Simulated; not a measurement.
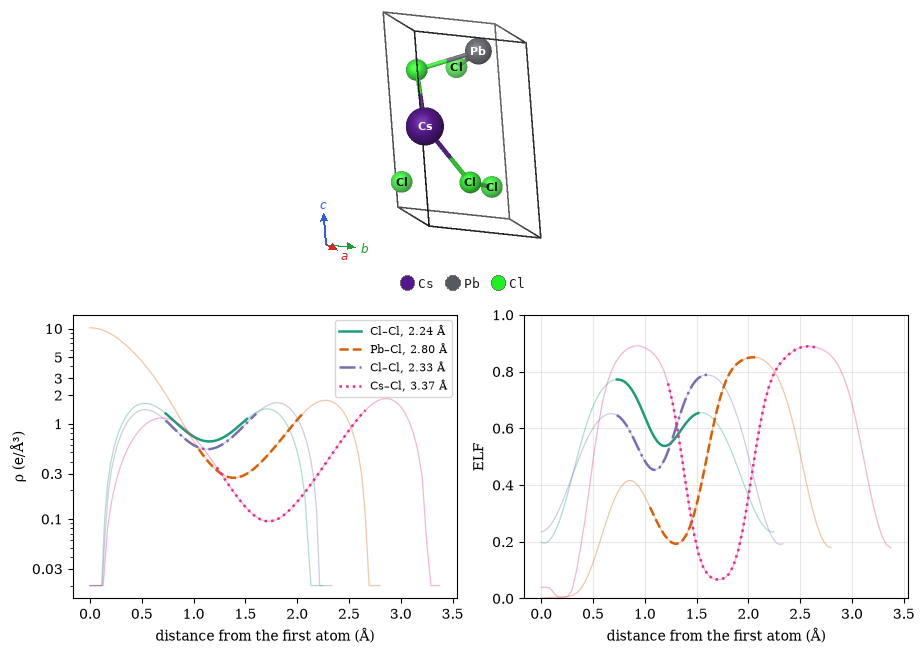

Figure. CsPbCl₅. Valence electron density and ELF along straight lines between neighbouring atoms. Thin, pale parts lie inside the atomic spheres. The structure is drawn too.

Space group P1; a cell that goes back to a database of computed crystals (as listed there, or changed since), not necessarily the ambient phase; started from the SiSnPd5-123 prototype, which need not be the ambient phase; changed on purpose from its base cell (shaken).

Method: DFT, PBEsol, plane waves, PAW.

The density is the valence pseudo-density of a PAW calculation; it isn't the true density close to the nuclei.

```cif
data_structure
_symmetry_space_group_name_H-M 'P 1'
_symmetry_Int_Tables_number 1
_cell_length_a 5.2670
_cell_length_b 5.2798
_cell_length_c 8.7949
_cell_angle_alpha 97.883
_cell_angle_beta 106.354
_cell_angle_gamma 91.637
_cell_volume 231.88
loop_
_atom_site_label
_atom_site_type_symbol
_atom_site_fract_x
_atom_site_fract_y
_atom_site_fract_z
_atom_site_occupancy
Cs1 Cs 0.96691 0.03826 0.51033 1
Pb1 Pb 0.67954 0.65002 0.90559 1
Cl1 Cl 0.08940 0.02675 0.13989 1
Cl2 Cl 0.58870 0.10500 0.76662 1
Cl3 Cl 0.09141 0.59906 0.76271 1
Cl4 Cl 0.40940 0.75176 0.18914 1
Cl5 Cl 0.74693 0.46975 0.22780 1
```

> What can be read from the curves?

Cl–Cl (2.24 Å): ρ is about 0.66 e/Å³ halfway; the ELF peaks at about 0.75 in the valence shell of Cl, 0.7 Å from its nucleus, and drops to about 0.55 between the two atoms.
Pb–Cl (2.80 Å): the density is about 0.27 e/Å³ at the midpoint; the ELF peaks at about 0.85 in the valence shell of Cl, 0.7 Å from its nucleus, and drops to about 0.20 between the two atoms.
Cl–Cl (2.33 Å): the density is about 0.54 e/Å³ at the midpoint; the ELF peaks at about 0.80 in the valence shell of Cl, 0.7 Å from its nucleus, and drops to about 0.45 between the two atoms.
Cs–Cl (3.37 Å): the density is about 0.1 e/Å³ at the midpoint; the ELF is about 0.05 at the midpoint; a closed-shell, largely ionic contact.

The PBEsol relaxation behind this (7 atoms in its input) needed 2.7 min of wall time on 4 threads of Arm Neoverse V1, with a peak memory of 0.59 GiB. The command was `dft run input.yaml --threads 4 --pin off --max-ram 4608MiB --backend cpu --events-out ev --progress --plain --runs-dir out`. The host was shared with other jobs. The program was a development build.
